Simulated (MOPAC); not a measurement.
# Run report: C2H3BO2, excited-state calculation

- system: C2H3BO2, SMILES C#CB(O)O
- method: PM7, closed shell, dispersion built in, COSMO solvent dichloromethane (MOPAC 23.2.5)

The geometry comes from this level: GFN2-xTB.

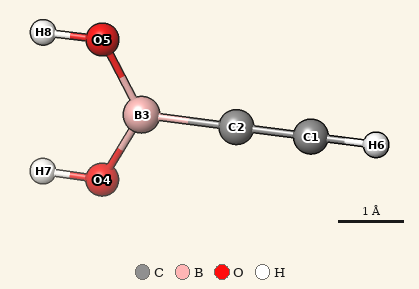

*The input geometry (ball-and-stick view, seen at a tilt; atoms are numbered from 1 in the order of the input).*

Bond lengths as drawn: B–C 1.53 Å, B–O 1.36 Å, C–C 1.20 Å, C–H 1.05 Å and H–O 0.96 Å.

## The input (c2h3bo2.mop)
```
PM7 C.I.=(24,2) ITRY=76 MECI 1SCF EPS=8.93 THREADS=1 AUX(PRECISION=6)
C2H3BO2 charge 0

C -0.734730 1 1.512000 1 1.543880 1
C -0.346440 1 0.717740 1 0.730450 1
B 0.146010 1 -0.297350 1 -0.305140 1
O 0.575010 1 0.175250 1 -1.501470 1
O 0.124000 1 -1.609550 1 0.036390 1
H -1.075860 1 2.206700 1 2.255580 1
H 0.879890 1 -0.468420 1 -2.141120 1
H 0.432130 1 -2.236370 1 -0.618570 1
```

Command:
```bash
mopac c2h3bo2.mop
```

## What the program printed
```
MOPAC v23.2.5
PM7 CALCULATION RESULTS

 *  PM7        - The PM7 Hamiltonian to be used
 *  C.I.=(N,M) - 2 DOUBLY FILLED LEVELS USED IN A C.I. INVOLVING 24 M.O.'S
 *  EPS=8.93   - USE COSMO IMPLICIT SOLVATION MODEL
 *  1SCF       - DO 1 SCF AND THEN STOP
 *  THREADS=1  - MULTI-THREADING NOT USED
 *  ITRY=      - DO A MAXIMUM OF    76 ITERATIONS FOR SCF
 *  AUX        - OUTPUT AUXILIARY INFORMATION
 *  MECI       - M.E.C.I. WORKING TO BE PRINTED
PM7 C.I.=(24,2) ITRY=76 MECI 1SCF EPS=8.93 THREADS=1 AUX(PRECISION=6)
 C2H3BO2 charge 0

   ATOM   CHEMICAL          X               Y               Z
  NUMBER   SYMBOL      (ANGSTROMS)     (ANGSTROMS)     (ANGSTROMS)

     1       C         -0.73473000  *   1.51200000  *   1.54388000  *
     2       C         -0.34644000  *   0.71774000  *   0.73045000  *
     3       B          0.14601000  *  -0.29735000  *  -0.30514000  *
     4       O          0.57501000  *   0.17525000  *  -1.50147000  *
     5       O          0.12400000  *  -1.60955000  *   0.03639000  *
     6       H         -1.07586000  *   2.20670000  *   2.25558000  *
     7       H          0.87989000  *  -0.46842000  *  -2.14112000  *
     8       H          0.43213000  *  -2.23637000  *  -0.61857000  *

          CARTESIAN COORDINATES

    NO.       ATOM           X           Y           Z

     1         C         -0.7347      1.5120      1.5439
     2         C         -0.3464      0.7177      0.7305
     3         B          0.1460     -0.2974     -0.3051
     4         O          0.5750      0.1753     -1.5015
     5         O          0.1240     -1.6096      0.0364
     6         H         -1.0759      2.2067      2.2556
     7         H          0.8799     -0.4684     -2.1411
     8         H          0.4321     -2.2364     -0.6186

           Empirical Formula: C2 H3 O2 B  =     8 atoms

      MOLECULAR POINT GROUP   :   C2v

      RHF CALCULATION, NO. OF DOUBLY OCCUPIED LEVELS = 13

          Number of doubly-occupied levels requested in C.I.: 2
          Total number of M.O.s requested in C.I.:           24
          Calculated number of empty M.O.s requested in C.I.:22
          Index of highest M.O. requested in C.I.:           35
          Number of M.O.s in system:                         23

          NUMBER OF M.O.s REQUESTED IN C.I. IS GREATER THAN THE NUMBER OF ORBITALS

 *                                                                            *
 *     Error and normal termination messages reported in this calculation     *
 *                                                                            *
 * NUMBER OF M.O.s REQUESTED IN C.I. IS GREATER THAN THE NUMBER OF ORBITALS   *
 * JOB ENDED NORMALLY                                                         *
 *                                                                            *

 TOTAL JOB TIME:             0.01 SECONDS

 == MOPAC DONE ==
```

## What the run reported

```csv
quantity,value
outcome,refused by the program
hardware,"1 thread of Arm Neoverse N1, 90 GiB of memory available, shared host"
```

Some settings of this run were drawn to be unusual or wrong. The program refused the input: “NUMBER OF M.O.s REQUESTED IN C.I. IS GREATER THAN THE NUMBER OF ORBITALS”
